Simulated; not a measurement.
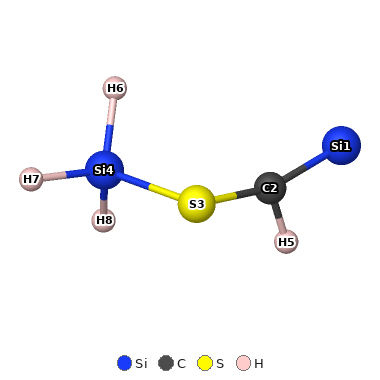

The system is CH₄SSi₂; the picture shows the reference structure. The first coordinate is: bond length C2–S3; the second: dihedral Si1–C2–S3–Si4. Nothing is relaxed (all other coordinates rigid). Grid: 13 × 12 points. All energies are given in kcal/mol relative to the lowest grid point. Method: RKS PBE0-D4/def2-TZVP.

Its coordinates:

```xyz
8

Si    1.0674    2.7031   -0.0615
C     1.1412    1.0328   -0.2675
S     1.3053   -0.6602    0.0509
Si   -0.7815   -1.0210    0.3601
H     1.0184    1.2889   -1.3775
H    -1.2704   -0.2106    1.5033
H    -0.9336   -2.4708    0.6526
H    -1.5469   -0.6622   -0.8603
```

Range: bond length C2–S3 from 1.454 to 2.250 Å; dihedral Si1–C2–S3–Si4 from −180 to 150°.

> Predict the map.

The lowest grid point is at bond length C2–S3 = 1.719 Å, dihedral Si1–C2–S3–Si4 = 90°. The highest grid point, bond length C2–S3 = 1.454 Å, dihedral Si1–C2–S3–Si4 = −180°, lies 39.4 kcal/mol above the lowest. Round the minimum the two coordinates are nearly uncoupled.

```csv
"dihedral Si1–C2–S3–Si4 ↓, bond length C2–S3 →",1.454,1.520,1.586,1.653,1.719,1.785,1.852,1.918,1.984,2.051,2.117,2.183,2.250
150,37.6,19.8,8.9,3.1,1.1,1.8,4.4,8.4,13.2,18.7,24.5,30.5,36.5
120,36.2,18.6,7.8,2.1,0.2,1.0,3.7,7.7,12.6,18.1,23.9,29.9,36.0
90,36.1,18.4,7.7,1.9,0.0,0.7,3.4,7.4,12.3,17.9,23.7,29.7,35.8
60,36.0,18.4,7.7,2.0,0.1,0.9,3.6,7.6,12.6,18.1,24.0,30.0,36.1
30,35.6,18.2,7.6,2.1,0.3,1.2,4.0,8.0,13.0,18.5,24.4,30.4,36.4
0,35.4,18.1,7.6,2.1,0.4,1.3,4.1,8.2,13.1,18.7,24.5,30.5,36.6
−30,35.6,18.1,7.6,2.0,0.2,1.0,3.8,7.9,12.8,18.4,24.3,30.2,36.3
−60,36.1,18.4,7.7,1.9,0.0,0.8,3.5,7.5,12.5,18.0,23.9,29.9,36.0
−90,36.3,18.5,7.8,2.0,0.1,0.8,3.5,7.5,12.4,17.9,23.8,29.8,35.9
−120,36.7,19.0,8.2,2.4,0.5,1.2,3.9,7.9,12.8,18.3,24.1,30.1,36.2
−150,38.4,20.4,9.5,3.6,1.5,2.2,4.8,8.7,13.5,19.0,24.7,30.6,36.7
−180,39.4,21.3,10.2,4.2,2.1,2.6,5.2,9.0,13.8,19.3,25.0,30.9,36.9
```

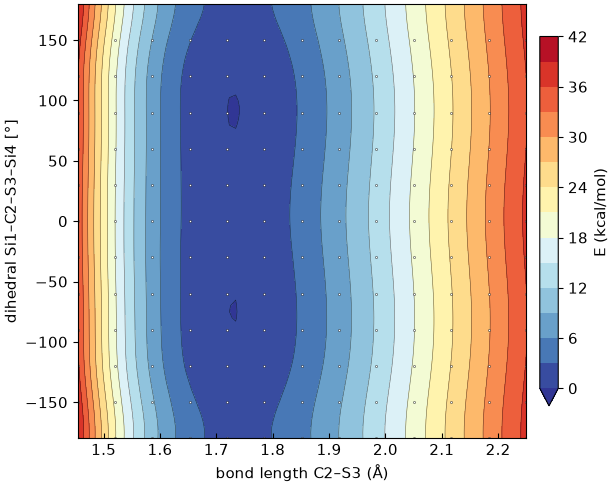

In the figure: filled contours, dots at the grid points. Between grid points the surface is interpolated.

Each point was launched as `dft run input.yaml --threads 1 --pin off --max-ram 2560MiB --backend cpu --events-out ev --progress --plain --runs-dir out`. Time for the 156 points that were run: 8.2 min on 1 thread of AMD EPYC 9R45 96-Core Processor (Zen 5) (shared host).
